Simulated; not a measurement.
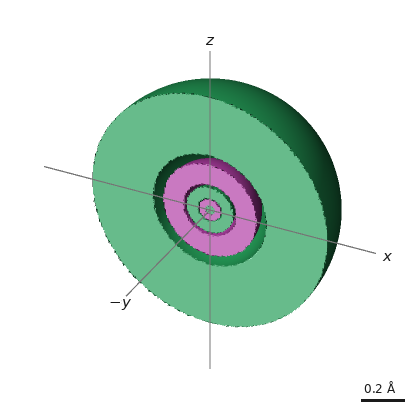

Fig. 1: One occupied orbital is shown. The surface of constant |ψ| that holds about 85 % of the electron is drawn, green where ψ is positive and pink where it is negative, with the half in front of the xz plane cut away and the cut face painted. The radial function comes from the spherical calculation and is multiplied by a real spherical harmonic; the overall sign is chosen so that the largest lobe of P(r) is positive; at the scalar-relativistic level it is the large component. It is 6s. It has no angular node and 5 radial nodes, at r = 0.00965, 0.0429, 0.112, 0.244 and 0.505 bohr; only the outer 3 can be made out at this scale. The outermost maximum of P² lies at 0.831 bohr, ⟨r⟩ = 0.879 bohr, 90 % of the charge lies within 1.24 bohr, and the eigenvalue is −173.5 eV, with 2 electrons in the shell.

Atomic calculation, with input and output: Fl (charge +0.5)

Fl with charge +0.5 in the configuration [He] 2s1.5 2p6 3s2 3p6 3d10 4s2 4p6 4d10 4f14 5s2 5p6 5d10 5f14 6s2 6p6 6d10 7s2 7p2. Computed at this level: scalar-relativistic Kohn-Sham, r2SCAN, spin-unpolarised, spherical densities, finite nucleus (the in-house radial solver).

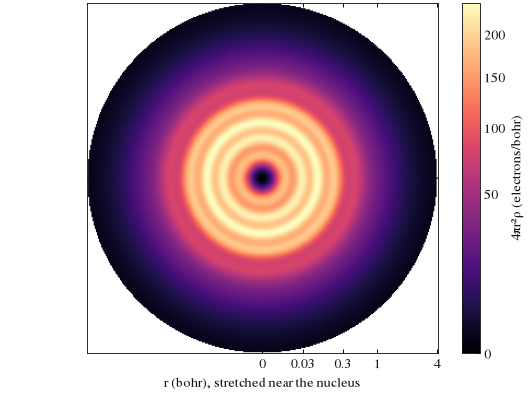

Fig. 2: The radial density 4πr²ρ as a disc about the nucleus, with the radius drawn as r to the power 0.3. There are 5 maxima, at r = 0.00505, 0.0296, 0.0885, 0.205 and 0.471 bohr, parted by minima at 0.0119, 0.0522, 0.149 and 0.386 bohr, inside which lie 1.8, 9.8, 29.7 and 62.1 electrons. The outermost maximum rises little above the minimum before it. The configuration has 7 principal shells, so not every shell has a maximum of its own.

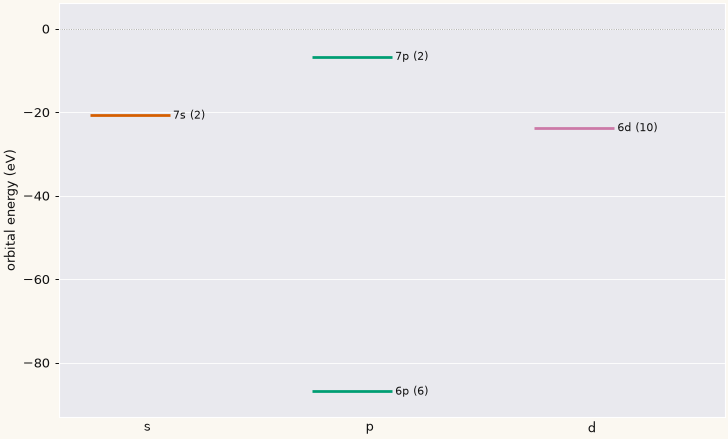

Fig. 3: The outer levels are drawn by angular momentum (occupations in brackets). The highest occupied level is 7p at −6.66 eV. From the top down the occupied levels run 7p (−6.66 eV), 7s (−20.7 eV), 6d (−23.8 eV), 6p (−86.9 eV). The open 2s shell lies under a filled one.

These pictures come from the run below.

**Input file**
```
Z 114
configuration [He] 2s1.5 2p6 3s2 3p6 3d10 4s2 4p6 4d10 4f14 5s2 5p6 5d10 5f14 6s2 6p6 6d10 7s2 7p2
relativity scalar-relativistic
functional r2scan,r2scan
spin unpolarised
nucleus finite rms 6.1036 fm
c 137.035999084
```

Energies in input and log are in hartree, lengths in bohr (the nuclear radius in fm).

**The program's output**
```
1s      1   2.0000       -7437.33253758
2s      1   1.5000       -1535.09567533
2p      1   6.0000       -1139.55575139
3s      1   2.0000        -415.45623159
3p      1   6.0000        -309.74735878
3d      1  10.0000        -248.10971402
4s      1   2.0000        -120.64216375
4p      1   6.0000         -86.35181350
4d      1  10.0000         -62.72676889
4f      1  14.0000         -41.06548474
5s      1   2.0000         -32.22184538
5p      1   6.0000         -20.81199764
5d      1  10.0000         -12.08960478
5f      1  14.0000          -4.07538978
6s      1   2.0000          -6.37544402
6p      1   6.0000          -3.19293371
6d      1  10.0000          -0.87292695
7s      1   2.0000          -0.76247584
7p      1   2.0000          -0.24491888
Etot -48473.893749649695
Ekin 64991.59067374517
Encl -129968.23122629244
Eh 17196.546611999016
Exc -693.7998091014483
err 3.130675061860334e-06
it 11
```

**Orbitals**

```tsv
orbital	occupation	energy (eV)	⟨r⟩ (bohr)	outer maximum (bohr)
1s	2	−202380.1	0.009465	0.00500
2s	1.5	−41772.1	0.03972	0.0330
2p	6	−31008.9	0.04051	0.0310
3s	2	−11305.1	0.1038	0.0959
3p	6	−8428.7	0.1140	0.105
3d	10	−6751.4	0.1054	0.0872
4s	2	−3282.8	0.2212	0.213
4p	6	−2349.8	0.2496	0.239
4d	10	−1706.9	0.2577	0.242
4f	14	−1117.4	0.2440	0.204
5s	2	−876.801	0.4362	0.423
5p	6	−566.323	0.5056	0.486
5d	10	−328.975	0.5671	0.533
6s	2	−173.485	0.8792	0.831
5f	14	−110.897	0.6632	0.581
6p	6	−86.884	1.096	1.01
6d	10	−23.754	1.500	1.27
7s	2	−20.748	2.110	1.85
7p	2	−6.665	3.228	2.67
```

**Summary**

```
                       quantity                      value
                        outcome                  converged
                   total energy        −48473.8937 hartree
                 kinetic energy         64991.5907 hartree
        electron–nucleus energy       −129968.2312 hartree
                 Hartree energy         17196.5466 hartree
    exchange–correlation energy        −693.799809 hartree
radius at density 0.001 e/bohr³                  4.65 bohr
                 SCF iterations                         11
                       hardware  1 CPU thread, shared host
```

Timing: the run behind this needed 0.18 s of wall time on one thread (processor not recorded).
